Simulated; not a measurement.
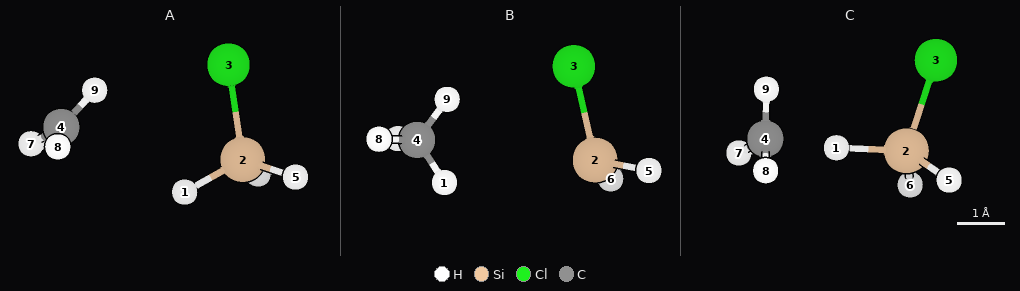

Three geometries of CH$_{6}$ClSi (multiplicity 2): a saddle point and the two relaxed ends that it joins, in shuffled order. A ball-and-stick model, seen at a tilt. Sticks join atoms that are closer than about 1.2 times the sum of their covalent radii (a little more with hydrogen).

Stationary points at PBE0-D4/def2-TZVP, single-point energies with CCSD(T)/CBS, PBE0-D4, RPA@PBE, CCSD(T) (def2-TZVPP where no basis is named). The energies are electronic, without zero-point or thermal terms, and both ends are the relaxed geometries reached downhill from the saddle, with any fragments still in contact. CCSD(T)/CBS stands for a frozen-core estimate: MP2 correlation extrapolated from def2-TZVPP and def2-QZVPP, CCSD(T) minus MP2 from the smaller set.

### Which frame is the transition state, what reaction does it lead through, and what barrier is to be expected?

Frame C is the saddle point. Counted by bonded pieces, A holds CH₃ + SiH₃Cl and B holds CH₄ + SiH₂Cl. From A over the saddle to B, a bond forms: H1–C4 (3.14 → 1.63 → 1.09 Å). A bond breaks: H1–Si2 (1.48 → 1.59 → 3.65 Å). The saddle has one imaginary mode, 787i cm⁻¹. The end A keeps a soft imaginary mode of 34i cm⁻¹, so it isn't quite a minimum. The end B keeps a soft imaginary mode of 38i cm⁻¹, so it isn't quite a minimum. With CCSD(T)/CBS the barrier is 37.4 kJ/mol from A and 101.3 kJ/mol from B, and B lies 63.8 kJ/mol below A. By Pauling bond orders of the changing bonds the saddle lies closer to A, the higher end, as Hammond's postulate suggests.

```tsv
level	barrier from A (kJ/mol)	barrier from B (kJ/mol)	B less A (kJ/mol)
CCSD(T)/CBS	37.4	101.3	−63.8
PBE0-D4	20.2	95.1	−74.9
RPA@PBE	42.5	108.3	−65.8
CCSD(T)	39.1	103.2	−64.1
```

Against CCSD(T)/CBS, CCSD(T) comes closest on the barrier from A (+1.7 kJ/mol) and PBE0-D4 misses most (−17.3 kJ/mol).

Limits of the set-up: the start holds two separate molecules, 3.0 Å apart at their closest, whose relative position is a soft coordinate.

Cost: 12 of the runs behind this (inputs of 9 atoms) needed 4.3 s to 2.9 min of wall time each (median 55 s), on 4 threads of Arm Neoverse N1. Among them: PBE0-D4/def2-TZVPP (3 runs), 4.3 to 4.6 s each; PBE0-D4/def2-TZVP vibrational analysis (3 runs), 1.7 to 1.8 min each; CCSD(T)/def2-TZVPP (3 runs), 2.7 to 2.9 min each. Launch command: `dft run in.yaml --threads 4 --pin off --events-out ev --progress --plain --max-ram 9574MiB`. Each time covers all that its run computed. The hosts were shared, and the program was a development build.
